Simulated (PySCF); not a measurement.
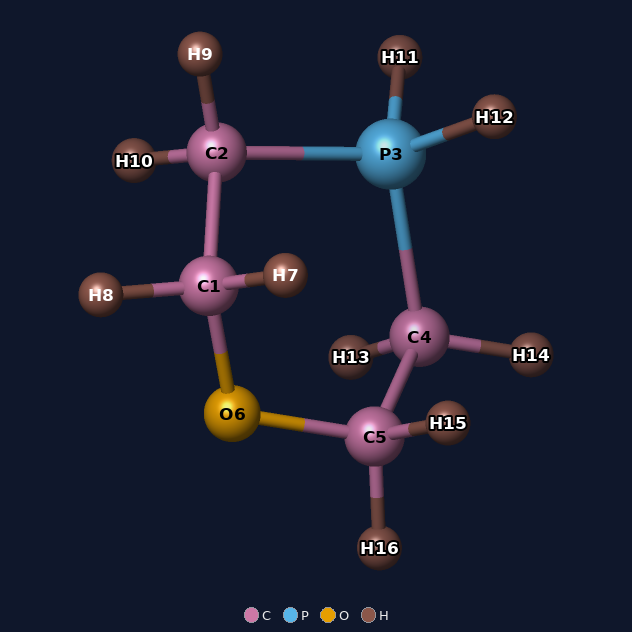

State: charge +1, singlet. Computed geometry: GFN2-xTB optimisation. No frequency run is at hand to confirm it as a minimum. Method: B3LYP/pcJ-1 indirect spin-spin coupling, non-relativistic, gas phase (PySCF 2.14.0). Isotopes: 13C, 1H, 17O, 31P.

Give the spin–spin coupling constants of these pairs, with the number of bonds between them: C2/P3, P3/H10, P3/H14, P3/C5, P3/H9, P3/H15, P3/H7.

```csv
pair,bonds apart,J (Hz)
"C2, P3",1,41.4
"P3, H10",2,−1.5
"P3, H14",2,−9.2
"P3, C5",2,−7.3
"P3, H9",2,−9.1
"P3, H15",3,10.9
"P3, H7",3,10.9
```

The geometry is semi-empirical. Around P such bond lengths and angles can be off by a tenth of an ångström or more and by several degrees, and values that hang on the shape move with them.

Run time: the B3LYP/pcJ-1 indirect spin-spin coupling run behind this (16 atoms in its input) took 73 s of wall time on one thread of Arm Neoverse V2, with a peak memory of 1 GiB. The host was shared with other jobs.
